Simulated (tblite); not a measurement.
CH$_{10}$Cl$_{3}$FOSi$_{5}$: geometry relaxation (part 1 of 2)

- system: CH$_{10}$Cl$_{3}$FOSi$_{5}$
- method: GFN2-xTB geometry optimisation, gas phase (tblite 0.8.0)

The run did not end well.

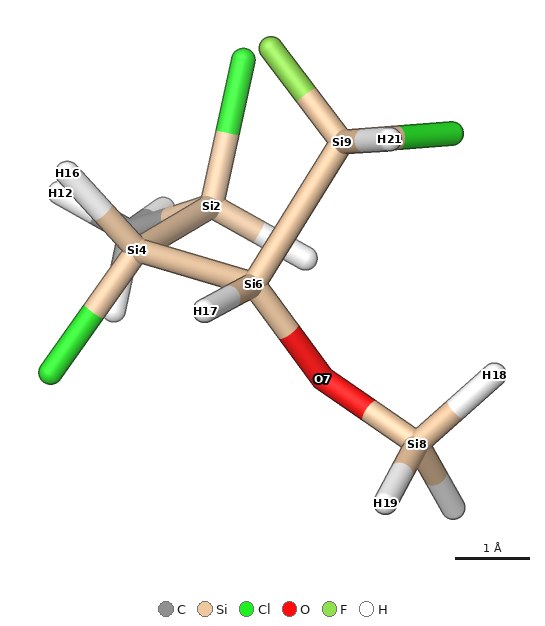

Fig. 1: The starting structure (stick view, seen at a tilt; atoms are numbered from 1 in the order of the input).

### Input
```
{"job": {"xc": "GFN2-xTB", "basis": "xTB", "kind": "relax"}, "charge": 0, "multiplicity": 1}
C     -3.580700    -1.313800    -0.378000
Si    -2.135100    -0.186300    -0.536900
Cl    -2.801500     1.706100    -0.885700
Si    -0.882800    -0.239200     1.383000
Cl    -0.927000    -2.137100     2.215200
Si     1.279000     0.317600     0.904900
O      1.968400    -0.775100    -0.143600
Si     3.409700    -1.044400    -0.920100
Si     1.202400     2.453400     0.049600
F      0.049600     3.304600     0.785500
Cl     0.830700     2.403600    -1.967900
H     -4.228800    -1.038000     0.471900
H     -4.213500    -1.272300    -1.269100
H     -3.277200    -2.352600    -0.239000
H     -1.306800    -0.570900    -1.697200
H     -1.452800     0.645400     2.453800
H      2.085700     0.312400     2.168900
H      3.815700     0.210300    -1.576700
H      4.431500    -1.439600     0.071800
H      3.221900    -2.113000    -1.929200
H      2.502700     3.145800     0.230800
```

The first line tells a small driver script what to run in tblite; the rest is the geometry in Å.

Run on 1 CPU thread, shared host.

Launch command:
```bash
OMP_NUM_THREADS=1 python <driver script> task.json out
```

### Log
```
step      E/eV     max force
  0   -1050.90306    1.659
  1   -1050.99778    0.664
  2   -1051.05579    0.631
  3   -1051.09513    0.564
  4   -1051.13698    0.536
  5   -1051.17569    0.441
  6   -1051.20246    0.365
  7   -1051.22473    0.408
  8   -1051.24420    0.334
  9   -1051.25837    0.262
 10   -1051.26940    0.199
 11   -1051.27842    0.247
 12   -1051.28616    0.349
 13   -1051.29409    0.369
 14   -1051.30219    0.265
 15   -1051.30868    0.154
 16   -1051.31305    0.142
 17   -1051.31625    0.176
 18   -1051.31912    0.165
 19   -1051.32221    0.151
 20   -1051.32568    0.134
 21   -1051.32917    0.153
 22   -1051.33234    0.165
 23   -1051.33502    0.136
 24   -1051.33730    0.106
 25   -1051.33951    0.101
 26   -1051.34181    0.125
 27   -1051.34423    0.147
 28   -1051.34678    0.136
 29   -1051.34906    0.130
 30   -1051.35078    0.111
 31   -1051.35224    0.091
 32   -1051.35377    0.111
 33   -1051.35555    0.155
 34   -1051.35759    0.155
 35   -1051.35955    0.102
 36   -1051.36131    0.096
 37   -1051.36313    0.130
 38   -1051.36514    0.125
 39   -1051.36705    0.115
 40   -1051.36872    0.107
 41   -1051.37010    0.090
 42   -1051.37130    0.106
 43   -1051.37253    0.102
 44   -1051.37382    0.087
 45   -1051.37523    0.121
 46   -1051.37677    0.117
 47   -1051.37825    0.118
 48   -1051.37937    0.083
 49   -1051.38010    0.048
 50   -1051.38063    0.057
 51   -1051.38116    0.073
 52   -1051.38188    0.074
 53   -1051.38288    0.065
 54   -1051.38410    0.073
 55   -1051.38532    0.081
 56   -1051.38632    0.071
 57   -1051.38687    0.076
 58   -1051.38753    0.049
 59   -1051.38819    0.059
 60   -1051.38907    0.084
 61   -1051.39029    0.112
 62   -1051.39149    0.097
 63   -1051.39255    0.085
 64   -1051.39329    0.049
 65   -1051.39379    0.050
 66   -1051.39424    0.064
 67   -1051.39486    0.070
 68   -1051.39575    0.060
 69   -1051.39656    0.059
 70   -1051.39716    0.046
 71   -1051.39749    0.029
 72   -1051.39749    0.029
 73   -1051.39759    0.028
 74   -1051.39805    0.055
 75   -1051.39822    0.059
 76   -1051.39857    0.037
 77   -1051.39870    0.026
 78   -1051.39882    0.029
 79   -1051.39897    0.042
 80   -1051.39917    0.044
 81   -1051.39937    0.027
 82   -1051.39952    0.032
 83   -1051.39966    0.034
 84   -1051.39981    0.046
 85   -1051.39998    0.041
 86   -1051.40011    0.023
 87   -1051.40020    0.020
 88   -1051.40028    0.026
 89   -1051.40037    0.027
 90   -1051.40049    0.034
 91   -1051.40061    0.028
 92   -1051.40071    0.020
 93   -1051.40077    0.016
 94   -1051.40081    0.016
 95   -1051.40085    0.019
 96   -1051.40091    0.031
 97   -1051.40099    0.038
 98   -1051.40111    0.034
 99   -1051.40122    0.031
100   -1051.40130    0.020
101   -1051.40135    0.018
102   -1051.40140    0.019
103   -1051.40147    0.033
104   -1051.40159    0.040
105   -1051.40175    0.039
106   -1051.40190    0.034
107   -1051.40200    0.025
108   -1051.40206    0.030
109   -1051.40214    0.033
110   -1051.40225    0.035
111   -1051.40237    0.032
112   -1051.40247    0.025
113   -1051.40255    0.030
114   -1051.40265    0.031
115   -1051.40278    0.036
116   -1051.40292    0.034
117   -1051.40304    0.024
118   -1051.40312    0.021
119   -1051.40320    0.027
120   -1051.40331    0.028
121   -1051.40345    0.026
122   -1051.40362    0.030
123   -1051.40381    0.036
124   -1051.40399    0.044
125   -1051.40417    0.035
126   -1051.40432    0.028
127   -1051.40444    0.025
128   -1051.40458    0.037
129   -1051.40478    0.048
130   -1051.40505    0.054
131   -1051.40531    0.051
132   -1051.40548    0.038
133   -1051.40561    0.037
134   -1051.40576    0.027
135   -1051.40605    0.029
136   -1051.40623    0.029
137   -1051.40642    0.025
138   -1051.40654    0.023
139   -1051.40664    0.025
140   -1051.40674    0.025
141   -1051.40683    0.025
142   -1051.40690    0.018
143   -1051.40697    0.017
144   -1051.40704    0.018
145   -1051.40713    0.027
146   -1051.40722    0.027
147   -1051.40732    0.024
148   -1051.40741    0.021
149   -1051.40748    0.018
150   -1051.40753    0.016
151   -1051.40757    0.015
152   -1051.40761    0.019
153   -1051.40766    0.021
154   -1051.40775    0.031
155   -1051.40787    0.033
156   -1051.40800    0.030
157   -1051.40810    0.021
158   -1051.40816    0.019
159   -1051.40820    0.016
160   -1051.40824    0.019
161   -1051.40830    0.025
162   -1051.40838    0.024
163   -1051.40844    0.018
164   -1051.40847    0.013
165   -1051.40849    0.010
166   -1051.40851    0.013
167   -1051.40854    0.018
168   -1051.40857    0.017
169   -1051.40861    0.013
170   -1051.40863    0.011
171   -1051.40864    0.008
172   -1051.40866    0.009
173   -1051.40868    0.008
174   -1051.40869    0.007
175   -1051.40870    0.008
176   -1051.40871    0.009
177   -1051.40873    0.012
178   -1051.40876    0.010
179   -1051.40878    0.009
180   -1051.40879    0.006
181   -1051.40880    0.006
182   -1051.40881    0.005
183   -1051.40881    0.006
184   -1051.40882    0.008
185   -1051.40883    0.009
186   -1051.40884    0.009
187   -1051.40885    0.006
188   -1051.40886    0.007
189   -1051.40886    0.007
190   -1051.40887    0.009
191   -1051.40889    0.010
192   -1051.40892    0.012
193   -1051.40894    0.011
194   -1051.40896    0.008
195   -1051.40897    0.008
196   -1051.40897    0.008
197   -1051.40899    0.008
198   -1051.40901    0.013
199   -1051.40903    0.019
200   -1051.40906    0.020
201   -1051.40909    0.017
202   -1051.40912    0.012
203   -1051.40914    0.013
204   -1051.40918    0.018
205   -1051.40922    0.026
206   -1051.40930    0.030
207   -1051.40939    0.026
208   -1051.40949    0.018
209   -1051.40955    0.017
210   -1051.40960    0.019
211   -1051.40966    0.019
212   -1051.40975    0.030
213   -1051.40987    0.032
214   -1051.40996    0.019
215   -1051.40999    0.024
216   -1051.41005    0.018
217   -1051.41008    0.012
218   -1051.41012    0.009
219   -1051.41014    0.008
220   -1051.41015    0.007
221   -1051.41016    0.006
222   -1051.41018    0.007
223   -1051.41019    0.010
224   -1051.41021    0.013
225   -1051.41023    0.011
226   -1051.41025    0.007
227   -1051.41026    0.005
228   -1051.41027    0.005
229   -1051.41028    0.006
230   -1051.41029    0.011
231   -1051.41032    0.016
232   -1051.41036    0.019
233   -1051.41041    0.017
234   -1051.41048    0.017
235   -1051.41054    0.019
236   -1051.41059    0.022
237   -1051.41067    0.037
238   -1051.41082    0.051
239   -1051.41106    0.058
240   -1051.41132    0.043
241   -1051.40970    0.160
242   -1051.41163    0.029
243   -1051.41176    0.024
244   -1051.41197    0.030
245   -1051.41204    0.025
246   -1051.41217    0.018
247   -1051.41223    0.018
248   -1051.41231    0.021
249   -1051.41242    0.034
250   -1051.41254    0.023
251   -1051.41264    0.023
252   -1051.41267    0.025
253   -1051.41274    0.030
254   -1051.41278    0.017
255   -1051.41284    0.016
256   -1051.41288    0.021
257   -1051.41293    0.020
258   -1051.41299    0.017
259   -1051.41304    0.018
260   -1051.41309    0.022
261   -1051.41313    0.022
262   -1051.41318    0.016
263   -1051.41322    0.017
264   -1051.41325    0.018
265   -1051.41327    0.017
266   -1051.41330    0.012
267   -1051.41333    0.012
268   -1051.41336    0.010
269   -1051.41339    0.009
270   -1051.41340    0.009
271   -1051.41343    0.011
272   -1051.41344    0.011
273   -1051.41346    0.010
274   -1051.41348    0.012
275   -1051.41351    0.010
276   -1051.41353    0.009
277   -1051.41354    0.010
278   -1051.41356    0.009
279   -1051.41358    0.010
280   -1051.41360    0.013
281   -1051.41362    0.009
282   -1051.41364    0.009
283   -1051.41366    0.008
284   -1051.41368    0.009
285   -1051.41370    0.009
286   -1051.41373    0.009
287   -1051.41376    0.009
288   -1051.41377    0.009
289   -1051.41379    0.008
290   -1051.41380    0.009
291   -1051.41382    0.010
292   -1051.41384    0.009
293   -1051.41385    0.009
294   -1051.41387    0.012
295   -1051.41390    0.012
296   -1051.41392    0.010
297   -1051.41394    0.008
298   -1051.41396    0.009
299   -1051.41397    0.008
300   -1051.41399    0.008
301   -1051.41400    0.008
302   -1051.41401    0.007
303   -1051.41402    0.010
304   -1051.41403    0.006
305   -1051.41404    0.006
306   -1051.41405    0.008
307   -1051.41406    0.009
308   -1051.41407    0.008
309   -1051.41408    0.006
310   -1051.41409    0.005
311   -1051.41409    0.006
312   -1051.41410    0.006
313   -1051.41411    0.007
314   -1051.41411    0.007
315   -1051.41412    0.008
316   -1051.41413    0.009
317   -1051.41414    0.009
318   -1051.41415    0.008
319   -1051.41416    0.009
320   -1051.41417    0.009
321   -1051.41419    0.012
322   -1051.41420    0.012
323   -1051.41421    0.009
324   -1051.41422    0.008
325   -1051.41423    0.008
326   -1051.41424    0.010
327   -1051.41425    0.010
328   -1051.41426    0.006
329   -1051.41427    0.006
330   -1051.41427    0.006
331   -1051.41428    0.008
332   -1051.41428    0.010
333   -1051.41429    0.008
334   -1051.41430    0.007
335   -1051.41431    0.007
336   -1051.41432    0.006
337   -1051.41432    0.007
338   -1051.41433    0.007
339   -1051.41434    0.007
340   -1051.41434    0.007
341   -1051.41435    0.009
342   -1051.41437    0.011
343   -1051.41439    0.013
344   -1051.41441    0.012
345   -1051.41443    0.011
346   -1051.41445    0.010
347   -1051.41447    0.012
348   -1051.41450    0.014
349   -1051.41452    0.013
350   -1051.41454    0.010
351   -1051.41456    0.011
352   -1051.41458    0.014
353   -1051.41461    0.014
354   -1051.41463    0.011
355   -1051.41466    0.012
356   -1051.41469    0.014
357   -1051.41472    0.017
358   -1051.41475    0.018
359   -1051.41478    0.013
360   -1051.41481    0.013
361   -1051.41484    0.017
362   -1051.41487    0.022
363   -1051.41492    0.021
364   -1051.41498    0.019
365   -1051.41504    0.020
366   -1051.41507    0.019
367   -1051.41514    0.030
368   -1051.41519    0.030
369   -1051.41533    0.027
370   -1051.41539    0.035
371   -1051.41551    0.027
372   -1051.41563    0.035
373   -1051.41573    0.022
374   -1051.41584    0.022
375   -1051.41603    0.052
376   -1051.41621    0.034
377   -1051.41633    0.025
378   -1051.41654    0.047
379   -1051.41673    0.029
380   -1051.41707    0.039
381   -1051.41752    0.038
382   -1051.41784    0.046
383   -1051.41811    0.053
384   -1051.41847    0.047
385   -1051.41838    0.103
386   -1051.41915    0.047
387   -1051.41946    0.041
388   -1051.42027    0.045
389   -1051.42057    0.045
390   -1051.42118    0.050
391   -1051.42179    0.071
392   -1051.42218    0.075
393   -1051.42285    0.082
394   -1051.42358    0.058
395   -1051.42420    0.058
396   -1051.42486    0.056
397   -1051.42549    0.081
398   -1051.42608    0.073
399   -1051.42676    0.052
400   -1051.42727    0.052
401   -1051.42786    0.051
402   -1051.42818    0.067
403   -1051.42846    0.037
404   -1051.42869    0.043
405   -1051.42889    0.041
406   -1051.42920    0.040
407   -1051.42962    0.029
408   -1051.42979    0.031
409   -1051.43008    0.041
410   -1051.43034    0.040
411   -1051.43063    0.050
412   -1051.43084    0.050
413   -1051.43117    0.053
414   -1051.43154    0.050
415   -1051.43182    0.033
416   -1051.43210    0.029
417   -1051.43232    0.025
418   -1051.43252    0.030
419   -1051.43274    0.025
420   -1051.43298    0.042
421   -1051.43317    0.042
422   -1051.43334    0.029
423   -1051.43359    0.033
424   -1051.43376    0.025
425   -1051.43391    0.029
426   -1051.43403    0.027
427   -1051.43416    0.030
428   -1051.43431    0.031
429   -1051.43444    0.021
430   -1051.43455    0.019
431   -1051.43464    0.018
432   -1051.43472    0.030
433   -1051.43483    0.026
434   -1051.43498    0.027
435   -1051.43514    0.025
436   -1051.43525    0.019
437   -1051.43532    0.017
438   -1051.43537    0.015
439   -1051.43542    0.019
440   -1051.43549    0.016
441   -1051.43556    0.020
442   -1051.43563    0.019
443   -1051.43571    0.022
444   -1051.43580    0.026
445   -1051.43590    0.027
446   -1051.43600    0.027
447   -1051.43609    0.021
448   -1051.43621    0.022
449   -1051.43635    0.031
450   -1051.43653    0.038
451   -1051.43669    0.030
452   -1051.43680    0.023
453   -1051.43689    0.023
454   -1051.43701    0.034
455   -1051.43719    0.043
456   -1051.43736    0.036
457   -1051.43753    0.032
458   -1051.43769    0.032
459   -1051.43784    0.026
460   -1051.43796    0.036
461   -1051.43806    0.034
462   -1051.43816    0.023
463   -1051.43829    0.029
464   -1051.43844    0.033
465   -1051.43859    0.030
466   -1051.43873    0.032
467   -1051.43884    0.025
468   -1051.43892    0.031
469   -1051.43902    0.028
470   -1051.43914    0.024
471   -1051.43932    0.023
472   -1051.43946    0.033
473   -1051.43960    0.027
474   -1051.43970    0.035
475   -1051.43978    0.030
476   -1051.43987    0.024
477   -1051.43998    0.021
478   -1051.44007    0.024
479   -1051.44014    0.028
480   -1051.44022    0.027
481   -1051.44030    0.020
482   -1051.44036    0.013
483   -1051.44040    0.012
484   -1051.44043    0.015
485   -1051.44047    0.019
486   -1051.44051    0.016
487   -1051.44055    0.014
488   -1051.44058    0.011
489   -1051.44060    0.014
490   -1051.44063    0.016
491   -1051.44066    0.012
492   -1051.44069    0.012
493   -1051.44072    0.013
494   -1051.44075    0.015
495   -1051.44079    0.018
496   -1051.44083    0.016
497   -1051.44087    0.013
498   -1051.44090    0.015
499   -1051.44096    0.021
500   -1051.44103    0.027
501   -1051.44110    0.026
502   -1051.44117    0.020
503   -1051.44122    0.016
504   -1051.44127    0.018
505   -1051.44132    0.023
506   -1051.44137    0.019
507   -1051.44141    0.014
508   -1051.44145    0.015
509   -1051.44149    0.019
510   -1051.44154    0.022
511   -1051.44160    0.026
512   -1051.44164    0.029
513   -1051.44169    0.020
514   -1051.44174    0.014
515   -1051.44177    0.014
516   -1051.44180    0.016
517   -1051.44184    0.017
518   -1051.44189    0.018
519   -1051.44196    0.019
520   -1051.44203    0.017
521   -1051.44208    0.015
522   -1051.44212    0.018
523   -1051.44217    0.020
524   -1051.44223    0.018
525   -1051.44228    0.021
526   -1051.44234    0.023
527   -1051.44239    0.034
528   -1051.44246    0.027
529   -1051.44256    0.023
530   -1051.44262    0.018
531   -1051.44269    0.018
532   -1051.44275    0.020
533   -1051.44282    0.025
534   -1051.44290    0.030
535   -1051.44302    0.026
536   -1051.44314    0.029
537   -1051.44320    0.029
538   -1051.44333    0.027
539   -1051.44342    0.026
540   -1051.44354    0.026
541   -1051.44363    0.021
542   -1051.44370    0.023
543   -1051.44375    0.018
544   -1051.44377    0.013
545   -1051.44382    0.013
546   -1051.44387    0.018
547   -1051.44392    0.025
548   -1051.44397    0.023
549   -1051.44401    0.014
550   -1051.44404    0.013
551   -1051.44408    0.017
552   -1051.44411    0.019
553   -1051.44415    0.018
554   -1051.44419    0.015
555   -1051.44424    0.016
556   -1051.44429    0.016
557   -1051.44432    0.015
558   -1051.44436    0.016
559   -1051.44441    0.024
560   -1051.44447    0.024
561   -1051.44454    0.021
562   -1051.44461    0.023
563   -1051.44468    0.022
564   -1051.44474    0.030
565   -1051.44480    0.040
566   -1051.44489    0.027
567   -1051.44505    0.032
568   -1051.44519    0.024
569   -1051.44532    0.030
570   -1051.44543    0.023
571   -1051.44554    0.040
572   -1051.44567    0.038
```

### Trajectory as extended XYZ (Å, eV, eV/Å), 12 frames, from step=0 to step=572
```
21
Properties=species:S:1:pos:R:3:forces:R:3 step=0 energy=-1050.90306
C    -3.5807   -1.3138   -0.3780   -1.4780  -0.7470   0.0950
Si   -2.1351   -0.1863   -0.5369    0.7490   0.7620  -0.3810
Cl   -2.8015    1.7061   -0.8857    0.0310  -0.0940  -0.0270
Si   -0.8828   -0.2392    1.3830   -0.3040  -0.5510   0.7730
Cl   -0.9270   -2.1371    2.2152   -0.1030   0.3820  -0.1170
Si    1.2790    0.3176    0.9049    0.5700  -0.2170   0.1290
O     1.9684   -0.7751   -0.1436    0.3120   0.6120   0.2750
Si    3.4097   -1.0444   -0.9201   -0.0640  -0.0940  -0.0300
Si    1.2024    2.4534    0.0496    0.9520  -0.3340  -0.6240
F     0.0496    3.3046    0.7855    0.1550  -0.0320  -0.0930
Cl    0.8307    2.4036   -1.9679   -0.0140   0.1950   0.5530
H    -4.2288   -1.0380    0.4719    0.3100  -0.1580  -0.3220
H    -4.2135   -1.2723   -1.2691    0.0150  -0.1130   0.1180
H    -3.2772   -2.3526   -0.2390   -0.0720   0.1750   0.0130
H    -1.3068   -0.5709   -1.6972   -0.1230   0.0470  -0.0130
H    -1.4528    0.6454    2.4538    0.2350  -0.2830  -0.2600
H     2.0857    0.3124    2.1689    0.0390  -0.0040  -0.4140
H     3.8157    0.2103   -1.5767   -0.1220  -0.1200   0.1240
H     4.4315   -1.4396    0.0718   -0.3060   0.0870  -0.1200
H     3.2219   -2.1130   -1.9292   -0.2050   0.2800   0.3850
H     2.5027    3.1458    0.2308   -0.5770   0.2070  -0.0650
```

Time and hardware: the GFN2-xTB geometry optimisation behind this (21 atoms in its input) lasted 19 s of wall time on one thread of AMD EPYC 7B13. The machine was shared with other jobs, which can slow a run.
